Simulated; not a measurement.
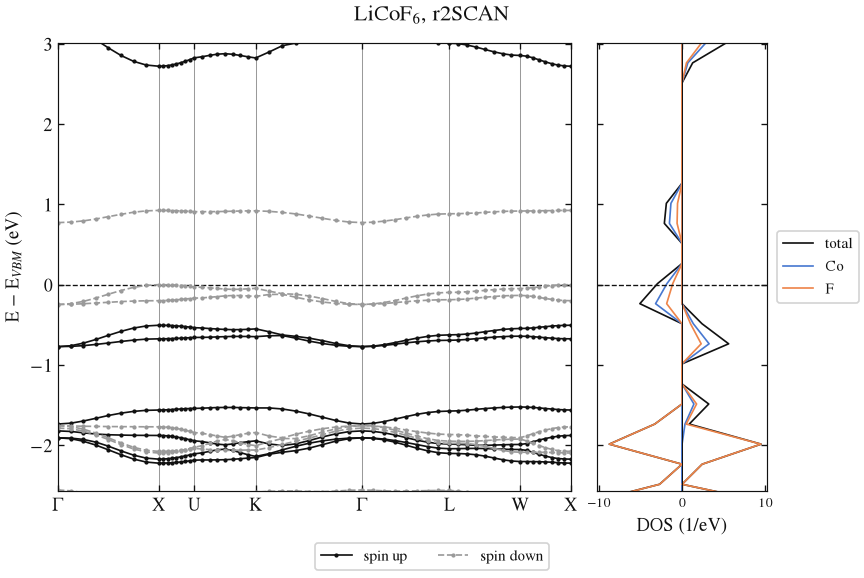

Band structure and density of states. Energies are counted from the top of the valence band. The path runs straight from each named point to the next. The partial curves are projected on Löwdin-orthogonalised atomic shells. Spin-down states are drawn negative.

### Which Bravais lattice do the labels of the path belong to?

A face-centred cubic lattice: the path Γ–X–U–K–Γ–L–W–X runs through the special points of its Brillouin zone.

System: LiCoF6, space group Fm-3m, 8 atoms in the cell, cell charge −1 e.

Space group Fm-3m (No. 225). a = 7.841 Å, b = 7.841 Å, c = 7.841 Å, α = 90.00°, β = 90.00°, γ = 90.00°
```
atom  site  symmetry       x       y       z
   F   24e      4m.m  0.2120  0.0000  0.0000
  Co    4a      m-3m  0.0000  0.0000  0.0000
  Li    4b      m-3m  0.5000  0.0000  0.0000
```

Level of theory: DFT with r2SCAN, PAW plane waves, spin-polarised, 5×5×5 k mesh, Fermi-Dirac smearing of 0.1 eV.

### Is there a gap? Give its size, its kind and where the band edges lie.

A semiconductor. The gap along this path is 0.77 eV and indirect, from the valence-band top at X to the conduction-band bottom at Γ; the smallest direct gap is 0.93 eV, at X. The top filled level has spin down and the bottom empty one spin down.

Gaps of Fe, Co and Ni magnets come out somewhat low on these PAW datasets. The run kept no symmetry, so the electronic state (orbital or magnetic order) can be less symmetric than the lattice. The structure was built from a prototype or by substitution, so it need not be a known phase. The cell carries a charge of -1 e on a uniform background.

Run time: the run behind this (8 atoms in its input) took 2.1 min of wall time on one thread (processor not recorded). The program was a development build.
